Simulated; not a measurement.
# C₂H₇BS₂: reading failed and doubtful runs

Aim: try 3 inputs for C₂H₇BS₂ as typed, read how each ends, and find what has to change.

Method: the settings change from run to run; program: unnamed code, Gaussian basis.

**1. The relaxed structure**

An earlier PBE0-D4 in a triple-zeta def2 set relaxation fixed the geometry.

12 atoms, charge 0, spin multiplicity 1.

Atoms are counted from 1 here; the program's logs count them from 0.

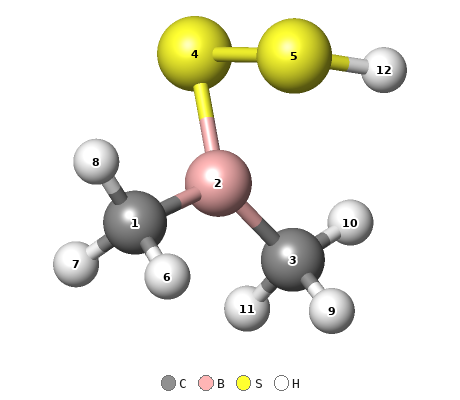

The structure; carbon grey, boron pink, sulfur yellow, hydrogen white; atoms are numbered from 1 in the order of the file.

**2. Try 1**

File in.yaml:

```yaml
crystal:
  periodic: [false, false, false]
  atoms:
    - {symbol: C, position_ang: [-1.308071, -0.707311, 0.151468]}
    - {symbol: B, position_ang: [-0.077179, -0.064230, -0.252687]}
    - {symbol: C, position_ang: [1.281428, -0.320541, 0.465685]}
    - {symbol: S, position_ang: [-0.027416, 0.598457, -2.070394]}
    - {symbol: S, position_ang: [-0.428767, 2.139987, -0.767209]}
    - {symbol: H, position_ang: [-1.442789, -0.665568, 1.192161]}
    - {symbol: H, position_ang: [-1.360275, -1.796286, 0.067354]}
    - {symbol: H, position_ang: [-2.348034, -0.367378, -0.290813]}
    - {symbol: H, position_ang: [1.359526, -0.183210, 1.443639]}
    - {symbol: H, position_ang: [1.970581, 0.236143, 0.064381]}
    - {symbol: H, position_ang: [1.576797, -1.263881, 0.339808]}
    - {symbol: H, position_ang: [0.758080, 2.504432, -0.417562]}
basis:
  gaussian: {orbitals: aug-pcseg-2, fitting: {mean_field: cc-pVTZ-jkfit}}
total_charge: -1
magnetization: {spin_polarized: true, initial_magnetization: 1}
hamiltonian: {xc: {name: B2PLYP}, dispersion: rvv10}
output: {forces: true}
```

Launch:

```
dft run in.yaml --threads 4 --pin off --events-out ev --progress --plain --max-ram 10444MiB
```

Standard output:

```text
Error: invalid value for `hamiltonian.dispersion`: this functional's text states its nonlocal part
```

It took 0.05 s on 4 threads of Intel Xeon Platinum 8488C, shared host.

Diagnosis: The program refused the input. The dispersion term doesn't go with the functional. It also asks for charge -1 and multiplicity 2, another species or state than the molecule above. Its coordinates are also moved off the relaxed structure (shortest distance 0.97 Å, against 1.09 Å), and have to be restored too. Cure: leave the dispersion key out, or pick one that has parameters for this functional, and set charge and spin to those of the species named.

**3. Try 2**

File in.yaml:

```yaml
crystal:
  periodic: [false, false, false]
  atoms:
    - {symbol: C, position_ang: [-1.399311, -0.722764, 0.240020]}
    - {symbol: B, position_ang: [-0.078556, -0.031199, -0.281670]}
    - {symbol: C, position_ang: [1.319532, -0.298135, 0.405737]}
    - {symbol: S, position_ang: [-0.059245, 0.565438, -2.096806]}
    - {symbol: S, position_ang: [-0.406412, 1.989829, -0.659193]}
    - {symbol: H, position_ang: [-1.500385, -0.638181, 1.326225]}
    - {symbol: H, position_ang: [-1.345305, -1.793813, 0.012318]}
    - {symbol: H, position_ang: [-2.313502, -0.345474, -0.223102]}
    - {symbol: H, position_ang: [1.281521, -0.140729, 1.488019]}
    - {symbol: H, position_ang: [2.141533, 0.294643, -0.003367]}
    - {symbol: H, position_ang: [1.582561, -1.351748, 0.255484]}
    - {symbol: H, position_ang: [0.854470, 2.417036, -0.429865]}
basis:
  gaussian: {orbitals: "6-311G**", nuclear_model: gaussian}
hamiltonian: {xc: {name: r2SCAN}}
```

Same command.

Standard output:

```text
Error: <dir> can't be read: No such file or directory (os error 2)
```

It took 0.05 s on 4 threads of Intel Xeon Platinum 8488C, shared host.

What is wrong: The program refused the input before any cycle. Its message: «<dir> can't be read: No such file or directory (os error 2)» No basis of that name is known. Remedy: name a listed orbital basis.

**4. Try 3**

File in.yaml:

```yaml
crystal:
  periodic: [false, false, false]
  atoms:
    - {symbol: C, position_ang: [-1.399311, -0.722764, 0.240020]}
    - {symbol: B, position_ang: [-0.078556, -0.031199, -0.281670]}
    - {symbol: C, position_ang: [1.319532, -0.298135, 0.405737]}
    - {symbol: S, position_ang: [-0.059245, 0.565438, -2.096806]}
    - {symbol: S, position_ang: [-0.406412, 1.989829, -0.659193]}
    - {symbol: H, position_ang: [-1.500385, -0.638181, 1.326225]}
    - {symbol: H, position_ang: [-1.345305, -1.793813, 0.012318]}
    - {symbol: H, position_ang: [-2.313502, -0.345474, -0.223102]}
    - {symbol: H, position_ang: [1.281521, -0.140729, 1.488019]}
    - {symbol: H, position_ang: [2.141533, 0.294643, -0.003367]}
    - {symbol: H, position_ang: [1.582561, -1.351748, 0.255484]}
    - {symbol: H, position_ang: [0.854470, 2.417036, -0.429865]}
basis:
  gaussian: {orbitals: "6-31++G**", point_charges: [{charge: 1.00, position_ang: [5.189, 0.652, -0.395]}]}
total_charge: 1
magnetization: {spin_polarized: true, initial_magnetization: 1}
hamiltonian: {xc: {name: wB97X-D}}
accuracy: high
output: {forces: true}
```

Launched as before.

Standard output:

```text
Error: YAML parse error: error: line 20 column 19: hamiltonian.xc: no functional is named "wB97X-D"; the names, which are not case-sensitive, are SVWN5, SPW92, PBE, PBE0, PBEsol, revPBE, revPBE0, RPBE, rPW86-PBE, HSE06, wPBEh, LC-wPBE, HISS, HF, BLYP, B3LYP, B3LYP5, BHLYP, CAM-B3LYP, r2SCAN, r2SCANh, r2SCAN0, r2SCAN50, B97, wB97, wB97X, wB97X-V, B97M-V, wB97M-V, B2PLYP, B2GP-PLYP, PBE0-DH, PBE-QIDH
  --> <input>:20:19
   |
18 | total_charge: 1
19 | magnetization: {spin_polarized: true, initial_magnetization: 1}
20 | hamiltonian: {xc: {name: wB97X-D}}
   |                   ^ hamiltonian.xc: no functional is named "wB97X-D"; the names, which are not case-sensitive, are SVWN5, SPW92, PBE, PBE0, PBEsol, revPBE, revPBE0, RPBE, rPW86-PBE, HSE06, wPBEh, LC-wPBE, HISS, HF, BLYP, B3LYP, B3LYP5, BHLYP, CAM-B3LYP, r2SCAN, r2SCANh, r2SCAN0, r2SCAN50, B97, wB97, wB97X, wB97X-V, B97M-V, wB97M-V, B2PLYP, B2GP-PLYP, PBE0-DH, PBE-QIDH
21 | accuracy: high
22 | output: {forces: true}
   |
```

Wall time 0.05 s (4 threads of Intel Xeon Platinum 8488C, shared host).

Diagnosis: The program refused the input. The method's name isn't one that the program takes here. It also asks for charge 1 and multiplicity 2, another species or state than the molecule above. To mend it, name a functional that the program knows, and remove the point charge, and set charge and spin to those of the species named.

**5. How the tries ended**

```
try               level    ended                                                    cause    time
  1  B2PLYP/aug-pcseg-2  refused       the dispersion term doesn't go with the functional  0.05 s
  2     r2SCAN/6-311G**  refused                           no basis of that name is known  0.05 s
  3   wB97X-D/6-31++G**  refused  the method's name isn't one that the program takes here  0.05 s
```

**Reading.** 3 refused. A refusal costs next to no computing time.
